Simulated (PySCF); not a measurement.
The calculation's input:

```
{"job": {"kind": "uv", "xc": "wB97X-D", "basis": "def2-SVPD", "nstates": 8, "ntriplets": 3}, "charge": 0, "multiplicity": 1}
C     -2.363122    -0.046227    -0.672705
C     -1.299461    -0.567206     0.296166
B     -0.669892     0.692104     1.304842
N      0.677214     0.952032     0.787334
C      1.642810     0.757241     0.183843
Ge     2.986158     0.028248    -0.978880
C     -0.216163    -1.134480    -0.396906
N      0.783695    -1.390395    -0.915459
H     -2.791951    -0.859851    -1.258950
H     -3.160787     0.434740    -0.113263
H     -1.931654     0.681695    -1.356761
H     -1.740377    -1.295610     0.979003
H     -0.551882     0.313504     2.424293
H     -1.334996     1.664657     1.190573
H      4.129372     1.004745    -0.867586
H      2.443916     0.060108    -2.356571
H      3.390123    -1.283276    -0.425513
```

Launched as:

```sh
OMP_NUM_THREADS=1 python probes_run.py task.json out
```

Geometry: GFN2-xTB.

All numbers below come from PySCF, wB97X-D/def2-SVPD, SCF density, gas phase.

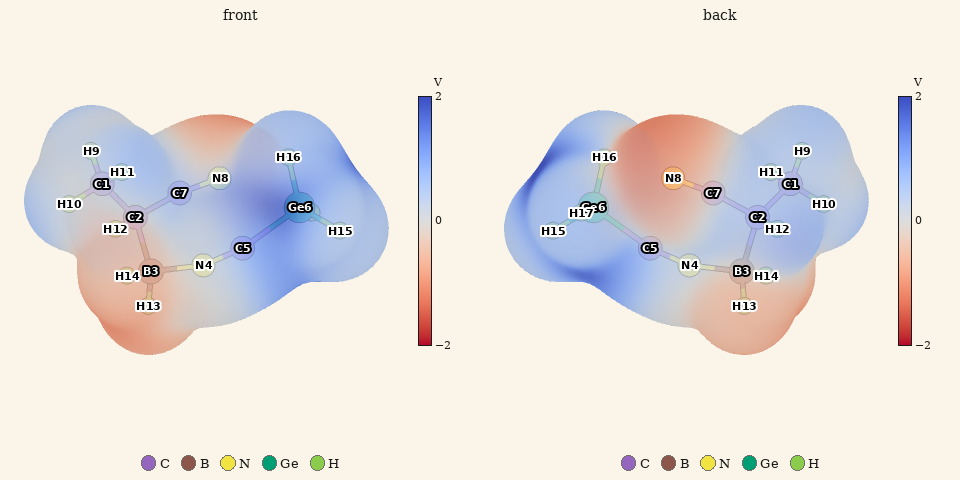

C4H9BGeN2 (SMILES C[C@H]([BH2-][N+]#[C][GeH3])C#N). The electrostatic potential painted on the density surface at 0.002 e/bohr³, seen from the front and from behind; red is negative and blue positive.

Q: Which sites attract a positive test charge, and which a negative one?

A: A positive charge is drawn to the negative regions and a negative charge to the positive ones. The most negative region (about −1.2 V) lies over N8, the most positive (about +1.9 V) over Ge6. N8 is a likely acceptor of a hydrogen bond.

Q: How polar is the molecule by this calculation?

A: Its dipole moment is 2.04 D.

Run time: the TDDFT wB97X-D/def2-SVPD run behind this (17 atoms in its input) took 2.6 min of wall time on one thread of Arm Neoverse N1, with a peak memory of 1.1 GiB. The host was shared with other jobs, which can slow a run.
